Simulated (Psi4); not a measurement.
# Optimise calculation, with input and output: BH3S

BH3S, SMILES BS, computed with MP3/cc-pVDZ-DK, RHF, sfX2C (Psi4 1.11).

The run did not end well. The atoms were displaced at random from an optimised geometry.

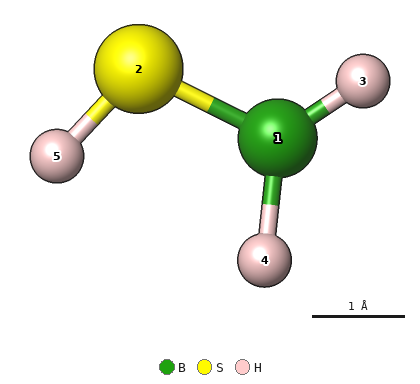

**Figure 1.** The structure (ball-and-stick view, seen at an oblique angle; atoms are numbered from 1 in the order of the input). Bond lengths as drawn: B–H 1.13 to 1.34 Å, B–S 1.70 Å and H–S 1.31 Å.

Input (run.py)
```python
import psi4

psi4.set_memory('1600 MB')
psi4.set_num_threads(1)
psi4.core.set_output_file('run.log', False)

geom = psi4.geometry("""
0 1
B     -0.94423945    -0.74094839     0.31708848
S      0.38469722     2.13022023    -0.23603813
H     -3.06431563    -0.90733121     0.39297044
H      0.79746442    -2.57063035     0.03931575
H      2.81989468     1.75862826    -0.36334520
units bohr
symmetry td
""")

psi4.set_options({
    'basis': 'cc-pVDZ-DK',
    'scf_type': 'df',
    'mp_type': 'df',
    'geom_maxiter': 40,
    'g_convergence': 'gau',
    'relativistic': 'x2c',
})

energy_value = psi4.optimize('mp3')
print(f'mp3 energy: {energy_value:.10f} Eh')
print(geom.to_string(dtype='xyz', units='Angstrom'))
```

Launched with:
```bash
python run.py
```

Log
```
RuntimeError:
Fatal Error: PointGroup: Unknown point group name provided.
```

What the run reported

```tsv
quantity	value
outcome	ended with an error
hardware	1 thread of AMD EPYC (Zen 3), 24 GiB of memory available, shared host
wall time	0.99 s
peak memory	0.13 GiB
```

What went wrong

Some settings of this run were drawn to be unusual or wrong (symmetry set to td (from c1)). The run ended with an error: “Fatal Error: PointGroup: Unknown point group name provided.”
